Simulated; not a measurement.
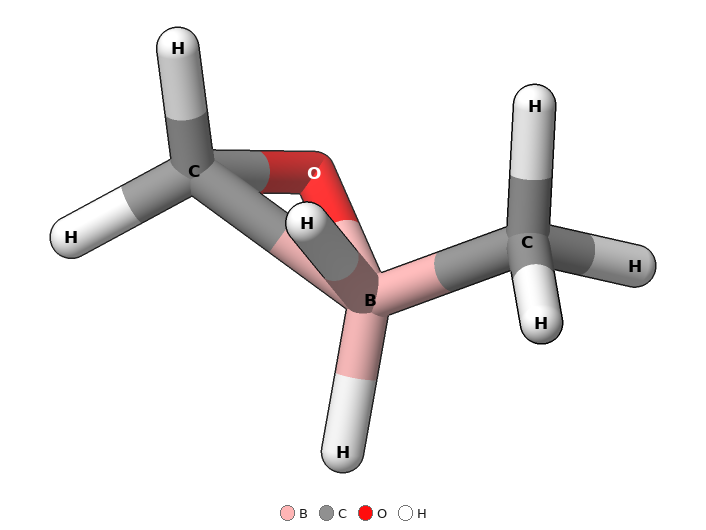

The structure as it stands in the input.

Input:

```yaml
crystal:
  periodic: [false, false, false]
  atoms:
    - {symbol: B, position_ang: [-0.362475, 0.002014, 0.568292]}
    - {symbol: C, position_ang: [1.219541, -0.303656, 0.548310]}
    - {symbol: O, position_ang: [-1.207512, -0.928952, -0.190018]}
    - {symbol: C, position_ang: [-1.111168, 0.215499, -0.928838]}
    - {symbol: H, position_ang: [0.169141, 0.625038, -0.442645]}
    - {symbol: H, position_ang: [-0.815441, 0.647020, 1.480714]}
    - {symbol: H, position_ang: [1.830453, 0.545347, 0.881514]}
    - {symbol: H, position_ang: [1.667263, -0.693449, -0.382576]}
    - {symbol: H, position_ang: [1.256770, -1.095272, 1.295531]}
    - {symbol: H, position_ang: [-0.656952, 0.110308, -1.914347]}
    - {symbol: H, position_ang: [-1.989519, 0.875903, -0.915937]}
basis:
  gaussian: {orbitals: def2-TZVP}
hamiltonian: {xc: pbe0, dispersion: d4}
relax: {f_tol: 0.005, max_steps: 200}
```

Command:

```sh
dft run in.yaml --threads 4 --pin off --events-out ev --progress --plain --max-ram 9574MiB
```

What the program printed (its end):

```
988 factors; their error is unknown
mean field -4908.49921814 eV, -180.3840191663 hartree, gradient 1.7e-5 eV, S^2 0.000000; 1 other end points of the search recorded, 0 dependent functions left out
the calculation of the forces begins
reference -4908.49924927 eV, -180.3840203104 hartree; 16, 16 occupied and 150, 150 virtual orbitals, 988 factors
Total energy: -4908.62939761 eV, -180.3888031737 hartree
Atom 0 at    -0.232670    -0.093835     1.056617 Å, force     0.001403    -0.001489    -0.001092 eV/Å
Atom 1 at     1.249355    -0.364366     0.628500 Å, force     0.000092     0.001546     0.000076 eV/Å
Atom 2 at    -1.237858     0.243934     0.220950 Å, force    -0.001457     0.000526    -0.000410 eV/Å
Atom 3 at    -1.059846     0.393151    -1.173666 Å, force     0.000473    -0.000463     0.000764 eV/Å
Atom 4 at    -0.322479     1.167575    -1.400568 Å, force    -0.000238     0.000071    -0.000126 eV/Å
Atom 5 at    -0.560758    -0.174708     2.210073 Å, force     0.000204     0.000588     0.000413 eV/Å
Atom 6 at     1.906294     0.345422     1.144883 Å, force    -0.000144    -0.000855    -0.000073 eV/Å
Atom 7 at     1.460780    -0.306831    -0.440705 Å, force    -0.000199    -0.000016     0.000554 eV/Å
Atom 8 at     1.558689    -1.351860     0.988349 Å, force    -0.000338    -0.000149    -0.000056 eV/Å
Atom 9 at    -0.741438    -0.544928    -1.635924 Å, force     0.000067     0.000379     0.000130 eV/Å
Atom 10 at    -2.019967     0.686247    -1.598509 Å, force     0.000138    -0.000138    -0.000180 eV/Å
Dipole moment:     0.173220     0.007800    -0.332177 e Å
```

Timing: the PBE0-D4/def2-TZVP run behind this (11 atoms in its input) took 46 s on 4 threads of Arm Neoverse V1. The host was shared, so the time is rough. The program was a development build.
